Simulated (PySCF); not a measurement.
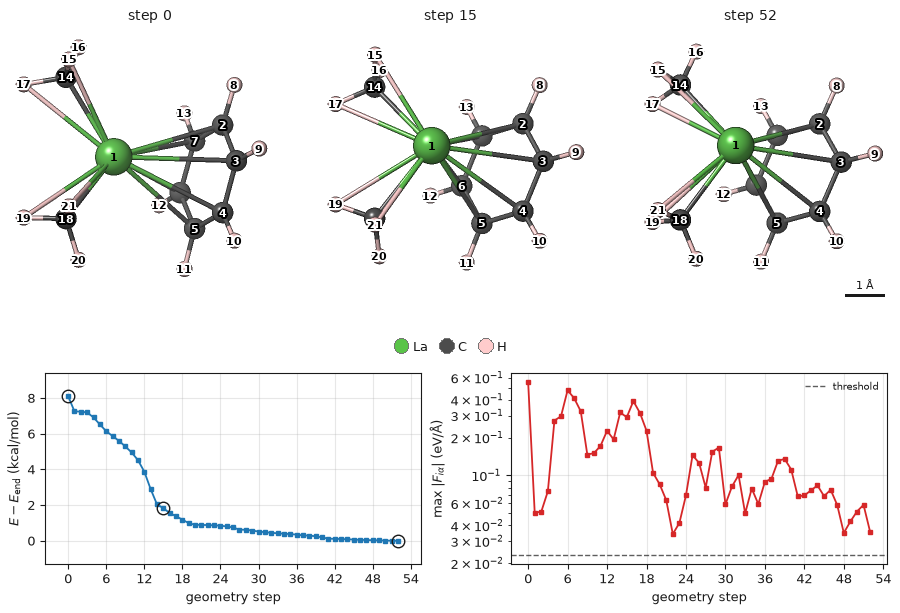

Frames of a relaxation of C₈H₁₂La (charge +1), marked on the history of the run. Style: ball-and-stick. Shown at a tilt.

The start is a saddle point found before, displaced along its imaginary mode.

Method: RKS BP86, La lcecp-1-SVP with ECP46, C def2-SVP, H def2-SVP; non-relativistic Hamiltonian with scalar-relativistic core potentials; density fitting (PySCF 2.14.0). (symmetry kept (Cs))

**Describe the path.**

The run was cut off at its time limit before the relaxation converged, so the last structure is only a point on the way. The energy falls by 8.11 kcal/mol in 52 geometry steps. The largest force component goes from 0.56 to 0.036 eV/Å. The atom that moves furthest after the best rigid fit is H12 (1.25 Å). Largest moves by element: H 1.25 Å, La 1.03 Å, C 0.85 Å. Some distances before and after: La1–C2 3.239 → 3.027 Å, La1–C5 3.234 → 3.028 Å, La1–C3 3.233 → 3.039 Å, La1–C6 3.220 → 3.036 Å. Among the angles between lasting bonds that change: La1–C14–H15 107.0° → 100.8°, La1–C14–H16 117.6° → 121.4°, La1–C3–H9 117.7° → 119.8°. From step 0 to 15: H12 moves most (1.05 Å), energy −6.28 kcal/mol. From step 15 to 52: H atoms move most (0.83 Å), energy −1.83 kcal/mol.

```csv
step,"E − E(0), kcal/mol","largest force component, eV/Å"
0,0.00,0.5577
1,-0.85,0.0506
2,-0.87,0.0515
3,-0.91,0.0748
4,-1.19,0.2733
5,-1.58,0.2960
6,-1.96,0.4766
7,-2.24,0.4118
8,-2.50,0.3244
9,-2.82,0.1466
10,-3.15,0.1504
12,-4.23,0.2266
14,-6.06,0.3171
17,-6.73,0.3147
19,-7.12,0.1048
21,-7.22,0.0636
23,-7.24,0.0419
25,-7.30,0.1450
28,-7.49,0.1543
30,-7.59,0.0589
32,-7.66,0.1006
34,-7.71,0.0786
37,-7.80,0.0940
39,-7.85,0.1354
41,-7.99,0.0682
43,-8.01,0.0760
45,-8.04,0.0684
48,-8.07,0.0349
50,-8.09,0.0516
52,-8.11,0.0356
```

Timing: the PySCF run behind this (21 atoms in its input) was stopped at its time limit after 10 min of wall time on 4 threads of Arm Neoverse V2. The host was shared with other jobs.
